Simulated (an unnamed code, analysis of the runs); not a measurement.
# Scatterers in a linear Co chain, part 7 of 7

Wanted: T(E), conductance and thermopower of the chain with each of a few defects.

unnamed code; DFT RPBE, plane waves, PAW; relaxation of a chain's period (the session's first sound run).

So far, conductance of the junction (G₀): step 4 (transmission between the leads, 14 atoms) 2.44; step 7 (transmission between the leads, 15 atoms) 0.619; step 10 (the open system, 14 atoms) 0.912.

## Step 11: Conductance and thermopower from T(E), 14 atoms (run 2)

This step: Landauer integrals over the computed T(E), interpolated linearly between its energies (analysis of the runs above).

Numbers from this step:

```yaml
conductance_at_300_k_interpolated_from_t_e: 0.9114 G₀
thermopower_at_300_k: -0.2270 μV/K
lorenz_number_over_l0: 1.019
spin_polarisation_of_the_transmission: -6.762 %
```

T(E) held rigid; rough near sharp steps of T(E). Conductance at 300 K against shift of the leads' level:

| shift of the leads' level (eV) | conductance at 300 K (G₀) |
| --- | --- |
| -1.6 | 0.922 |
| -1.4 | 0.980 |
| -1.2 | 0.963 |
| -1.0 | 0.854 |
| -0.8 | 1.43 |
| -0.6 | 1.08 |
| -0.4 | 1.05 |
| -0.2 | 0.976 |
| 0.0 | 0.911 |
| 0.2 | 1.04 |
| 0.4 | 1.28 |
| 0.6 | 1.43 |
| 0.8 | 1.35 |
| 1.0 | 1.27 |
| 1.2 | 0.479 |
| 1.4 | 0.368 |
| 1.6 | 0.331 |

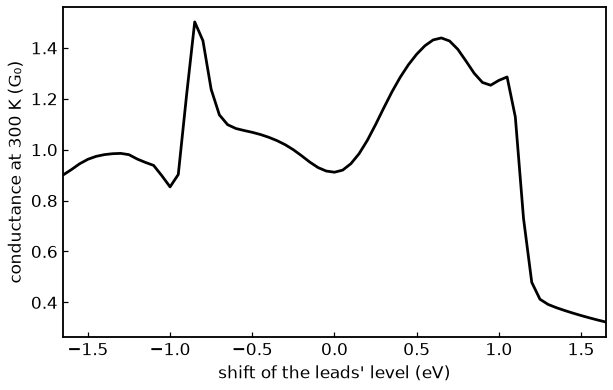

Conductance at 300 K, plotted against shift of the leads' level.

T(E) held rigid; rough near sharp steps of T(E). Thermopower at 300 K against shift of the leads' level:

```csv
shift of the leads' level (eV),thermopower at 300 K (μV/K)
-1.50,-2.21
-1.25,1.62
-1.00,0.404
-0.75,16.6
-0.50,1.09
-0.25,3.18
0.00,-0.227
0.25,-8.50
0.50,-3.96
0.75,4.15
1.00,-1.73
1.25,15.6
1.50,3.91
```

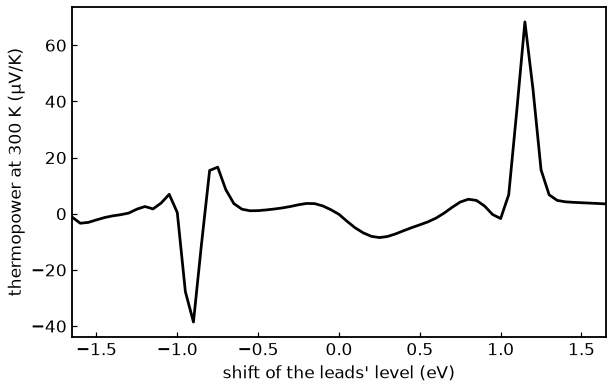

Thermopower at 300 K against shift of the leads' level.

The two levels move by half the bias each and T(E) is held rigid. Table of current from the zero-bias T(E) by bias:

```
bias (V)  current from the zero-bias T(E) (μA)
   0.000                                     0
   0.100                                  7.08
   0.200                                  14.3
   0.300                                  21.6
   0.400                                  29.3
   0.500                                  37.2
   0.600                                  45.5
   0.700                                  54.1
   0.800                                  63.1
   0.900                                  72.2
   1.000                                  81.6
   1.100                                  91.1
   1.200                                   101
   1.300                                   111
   1.400                                   120
   1.500                                   131
   1.600                                   141
   1.700                                   152
   1.800                                   162
   1.900                                   171
   2.000                                   179
```

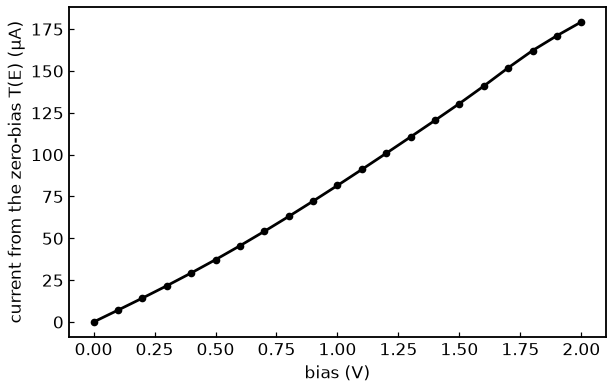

Current from the zero-bias T(E), plotted against bias.

The thermopower is -0.227 μV/K. The Lorenz ratio is 1.02, where the Wiedemann-Franz law gives 1. Moving the level by up to 0.1 eV either way gives -5.0 to 2.8 μV/K.

## Step 12: A repeat with changed settings

This step: DFT RPBE, plane waves, PAW; transmission of a junction in a chain; changed: output.transmission.e_range = [-0.1, 0.1], output.transmission.de = 0.1 (unnamed code).

System of this step: linear Co chain, one atom moved sideways, not relaxed. The cell holds 14 atoms: 14 Co. Cell: a = 7.500 Å, b = 7.500 Å, c = 31.665 Å, α = 90.0°, β = 90.0°, γ = 90.0°. Regions: held atoms, 8 atoms (8 Co); free atoms, 6 atoms (6 Co). Vacuum lies along a and b. The structure's axis is c.

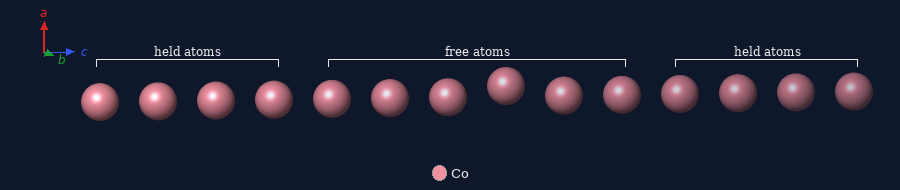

The cell of this step (cobalt pink).

The atoms of the transmission run (one atom moved sideways, not relaxed) are kept and the input is varied, to see whether the result depends on it. The ELF is not written this time.

Contents of input.yaml:

```yaml
crystal:
  lattice:
    - [7.5, 0.0, 0.0]
    - [0.0, 7.5, 0.0]
    - [0.0, 0.0, 31.6649639821]
  atoms:
    - { symbol: Co, position: [0.5, 0.5, 0.0], spin: 2.1 }
    - { symbol: Co, position: [0.5, 0.5, 0.071428571], spin: 2.1 }
    - { symbol: Co, position: [0.5, 0.5, 0.142857143], spin: 2.1 }
    - { symbol: Co, position: [0.5, 0.5, 0.214285714], spin: 2.1 }
    - { symbol: Co, position: [0.5, 0.5, 0.285714286], spin: 2.1 }
    - { symbol: Co, position: [0.5, 0.5, 0.357142857], spin: 2.1 }
    - { symbol: Co, position: [0.5, 0.5, 0.428571429], spin: 2.1 }
    - { symbol: Co, position: [0.553333333, 0.5, 0.5], spin: 2.1 }
    - { symbol: Co, position: [0.5, 0.5, 0.571428571], spin: 2.1 }
    - { symbol: Co, position: [0.5, 0.5, 0.642857143], spin: 2.1 }
    - { symbol: Co, position: [0.5, 0.5, 0.714285714], spin: 2.1 }
    - { symbol: Co, position: [0.5, 0.5, 0.785714286], spin: 2.1 }
    - { symbol: Co, position: [0.5, 0.5, 0.857142857], spin: 2.1 }
    - { symbol: Co, position: [0.5, 0.5, 0.928571429], spin: 2.1 }
magnetization:
  spin_polarized: true
kpoints:
  mp_grid: { grid: [1, 1, 4] }
scf:
  occupations: { method: fermi_dirac, width: 0.05 }
hamiltonian:
  xc: rpbe
output:
  transmission:
    e_range: [-0.1, 0.1]
    de: 0.1
    kmesh: [1, 1]
    reduced_basis: true
    leads: [[13, 0]]
  dos: { projected: true, e_range: [-4, 3] }
  write_potential: true
  write_density: true
  volumetric_format: npy
```

Command:

```
$ dft run input.yaml --threads 4 --pin off --max-ram 8192MiB --backend cpu --events-out ev --progress --plain --runs-dir out
```

Numbers of over 12 decimals in the logs are rounded to 6 here.

Output:

```text
[...]
Crystal: 14 atoms, lattice volume = 1781.154 Å³
Basis set: ecut = 420 eV, 34801 PW (Γ)
Bands: 161, of which v1, the nominal top of the filled ones, is band 119 counted from 1 (118 counted from 0)
Symmetry: 4 space group operations
[...]
k-points: 3 of 4
[...]
Starting moments: Σ|m| = 29.4 μB on 14 of 14 sites
[...]
SCF iter   1: F=—  HF=-71781.269575 eV  |F-HF|=—  |Δ(HF+E_count)|=         —  Δρ=3.23e-2 (↑3.23e-2 ↓9.05e-3)  dr2=2.00e1  dr2_m=4.75e0  M=33.168 μB ∫|m|=33.305 μB  β_m=0.30  ethr=3.10e-3  ⟨swp⟩=7.5  Hψ=3951  notcnv=0  defer=33
[...]
SCF iter  18: F=-71796.490916 eV  HF=-71796.490916 eV  |F-HF|=1.82e-9  |Δ(HF+E_count)|=   1.02e-8  Δρ=5.67e-7 (↑8.30e-8 ↓5.67e-7)  dr2=3.82e-9  dr2_m=1.33e-9  M=31.544 μB ∫|m|=32.038 μB  ethr=1.71e-11  ⟨swp⟩=13.8  Hψ=4241  notcnv=0
SCF 1 converged in 18 iterations: F = -71796.490916 eV  dr2 = 3.82e-9
[...]
transmission: 80 of 480 steps passed
transmission: 120 of 480 steps passed
[...]
transmission: 480 of 480 steps passed
Symmetry: 2 space group operations
[...]
SCF iter   4: F=—  HF=-71796.490918 eV  |F-HF|=—  |Δ(HF+E_count)|=   6.44e-4  Δρ=8.92e-5 (↑2.76e-5 ↓8.92e-5)  dr2=3.32e-4  dr2_m=2.51e-5  M=31.542 μB ∫|m|=32.040 μB  ethr=4.20e-7  ⟨swp⟩=1.0  Hψ=2640  notcnv=0
[...]
SCF converged after 18 iterations
Magnetization: 31.5442 μB (134.7721 up, 103.2279 down)
Absolute magnetization: 32.0382 μB (∫|ρ↑−ρ↓|, with the PAW one-centre terms)
[...]
Per-site moments (μB) at R_I (Å): [(2.097318, 0.932986), (2.097524, 0.932986), (2.098222, 0.932986), (2.096996, 0.932986), (2.097653, 0.932986), (2.098760, 0.932986), (2.098120, 0.932986), (2.098653, 0.947463), (2.098120, 0.932986), (2.098760, 0.932986), (2.097653, 0.932986), (2.096996, 0.932986), (2.098222, 0.932986), (2.097524, 0.932986)]
Free energy (F): -71796.490916 eV
[...]
Internal energy: -71796.371487 eV  (E = F + TS)
E sigma→0 (E₀):  -71796.431202 eV
Entropy (-TS):   -0.119429 eV (-8.531 meV/atom)
Fermi energy:    -2.267236 eV
[...]
--- Band table (eV; the first three rows and the last of 6) ---
  k-point 0 ↑: bands = [... 115 lower, -3.9393, -3.9342, -3.9307, -3.9066, -3.8996, -3.8292, -3.8241, -3.6577, ... 38 higher]
  k-point 1 ↑: bands = [... 115 lower, -3.9407, -3.9379, -3.9323, -3.9309, -3.8778, -3.8109, -3.8032, -3.7361, ... 38 higher]
  k-point 2 ↑: bands = [... 115 lower, -3.9394, -3.9379, -3.9352, -3.9332, -3.9326, -3.7936, -3.7834, -3.7209, ... 38 higher]
  k-point 2 ↓: bands = [... 115 lower, -1.5247, -1.5150, -1.5125, -1.5072, -1.5067, -1.4852, -1.4829, -1.4779, ... 38 higher]
--- Transmission ---
  basis      : 497 plane waves across, 40 finite elements along
  points     : 1, standing for a mesh of 1 x 1
[...]
channels       : 1.000000e0 up, 4.000000e0 down
    conductance    : none, the energies end too early or step too widely for 300 K: set another output.transmission.e_range or a lower de, or, where they end at an eighth of basis.ecutwfc, a higher one
  junction   : crystal 0 to crystal 0, 0.44 to 29.84 Å
    transmission   : 9.974708e-1 up, 3.888899e0 down
[...]
```

Wall time 3.1 min (4 threads of INTEL XEON PLATINUM 8581C at 2.30GHz (Emerald Rapids), shared host); peak memory 5.5 GiB.

Numbers from this step:

- energy at zero smearing: -71796.4312 eV
- total moment: 31.54 μB
- absolute moment: 32.04 μB
- transmission at the energy nearest the Fermi level, spin up: 0.9975
- transmission at the energy nearest the Fermi level, spin down: 3.889
- step of the lead's Hamiltonian: 4.6 meV

Table of transmission by energy, zero at the Fermi level:

| energy (eV) | spin up | spin down |
| --- | --- | --- |
| -0.1000 | 0.998 | 3.89 |
| 0.0000 | 0.997 | 3.89 |
| 0.1000 | 0.997 | 3.90 |

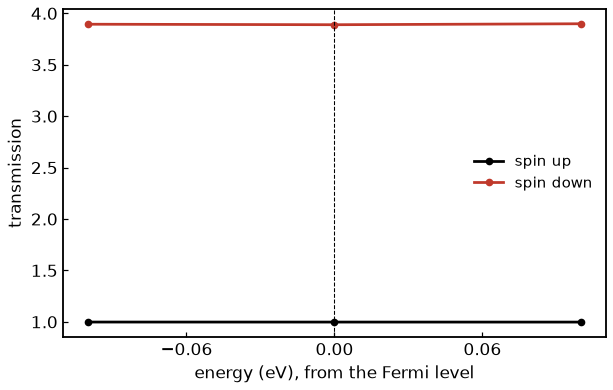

Transmission against energy.

The open channels of the lead by energy, zero at the Fermi level:

```
energy (eV)  spin up  spin down
    -0.1000        1          4
     0.0000        1          4
     0.1000        1          4
```

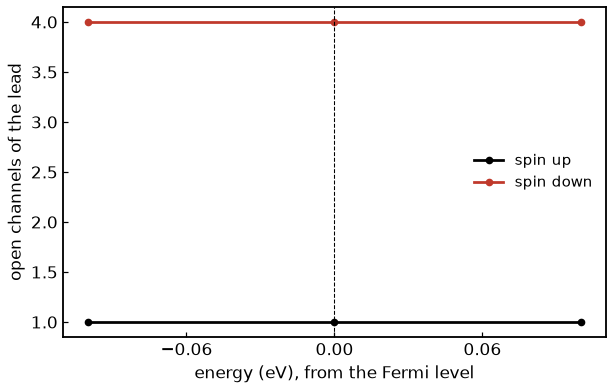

Open channels of the lead, plotted against energy.

It took 3.1 min against 4 min for the run it varies; the program gives no conductance for this window, step and temperature, so that result is lost.

The total moment, absolute moment, transmission at the energy nearest the Fermi level, spin up and transmission at the energy nearest the Fermi level, spin down stay within 0.2 % plus 0.001 of the run it varies.

## Step 13: Results

```
conductance of the perfect wire                                                 : 2.50 G₀
conductance, one atom moved sideways, not relaxed                               : 2.44 G₀
thermopower, one atom moved sideways, not relaxed                               : -0.0315 μV/K
spin polarisation of T at the Fermi level, one atom moved sideways, not relaxed : -59.2 %
conductance, H set into the chain                                               : 0.619 G₀
thermopower, H set into the chain                                               : -4.67 μV/K
conductance, two Co replaced by In, 2 periods apart                             : 0.912 G₀
thermopower, two Co replaced by In, 2 periods apart                             : -0.227 μV/K
```

What this shows: The lowest conductance comes with H set into the chain (0.619 G₀) and the highest with one atom moved sideways, not relaxed (2.44 G₀). With one atom moved sideways, not relaxed, 98 % of the conductance of that run's own lead (2.50 G₀) is left, so it scatters little at the Fermi level. With H set into the chain, 25 % of the conductance of that run's own lead (2.50 G₀) is left, so it blocks most of the current. With two Co replaced by In, 2 periods apart, 36 % of the conductance of that run's own lead (2.50 G₀) is left. Transport is coherent and elastic here: the atoms are frozen, so scattering by vibrations plays no part. The free region is short: held atoms still bear up to 0.6 eV/Å after a relaxation, and in that cell it isn't centred on the defect. No search over magnetic orders was made; another may lie lower. In 2 runs the program finds the step of the lead's Hamiltonian too large, so longer leads may change the transmission. For the perfect chain only parallel moments were started; its antiparallel and spiral orders were not tested. The lead's cell of one atom keeps the chain straight and evenly spaced; a zigzag or dimerised form may lie lower.

[Logs are printed without paths, hosts, clocks, repeated set-up lines and the standing remarks that a program may print on its own settings, such as how far it seeks lower states.]

[Hosts, paths, dates, database ids (printed as entryN), source tags and the programs' standing remarks are cut or masked in the printed files.]
